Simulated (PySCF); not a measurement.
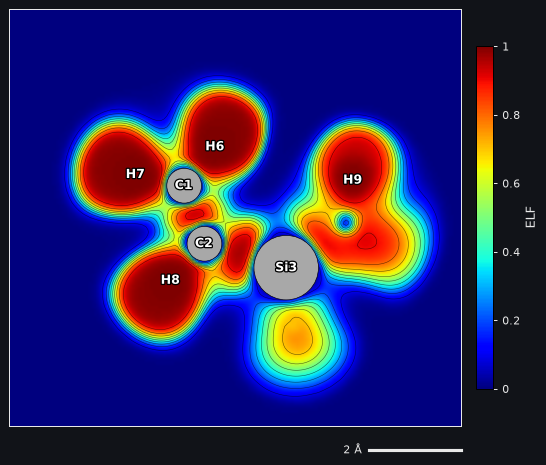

Figure. C2H5FNSi (SMILES C=C[Si](N)F) (doublet). ELF on the plane of atoms H6, C1 and H7. Grey discs cover the atomic cores.

Geometry: GFN2-xTB.

Method: UKS B3LYP, pcH-1 on C F H N Si, non-relativistic, mean-field spin-orbit, GIAO (PySCF).

Input

```
{"job": {"kind": "epr", "basis": "pcH-1"}, "charge": 0, "multiplicity": 2}
C      1.703097    -0.479427     0.369833
C      0.996193     0.636056     0.175972
Si    -0.855137     0.753086     0.243964
N     -1.918325    -0.518359    -0.179183
F     -1.331219     1.947051    -0.755659
H      1.234191    -1.446732     0.446507
H      2.779587    -0.471726     0.422727
H      1.530409     1.577840     0.132568
H     -1.836190    -1.428942     0.236328
H     -2.293724    -0.564193    -1.115586
```

Command:

```sh
OMP_NUM_THREADS=1 python probes_run.py task.json out
```

Q: Read the bonding off the picture.

A:
- The plane passes through C, Si and H nuclei.
- C–C (1.33 Å): the ELF peaks at about 0.95 between the atoms; a short, multiple covalent bond.
- C–Si (1.86 Å): the ELF peaks at about 0.95 between the atoms, as expected for localised, covalent bonding.
- C–H (1.08 Å): the ELF climbs to about 1 towards the hydrogen, as it does in any bond to H (an ordinary covalent bond to hydrogen).
- The ELF also peaks beside N4, away from the bonds: non-bonding electrons, paired or unpaired.

The PySCF run behind this (10 atoms in its input) took 27 s (wall time) on one thread of Arm Neoverse V1, with a peak memory of 0.68 GiB. The host was shared with other jobs, which can slow a run.
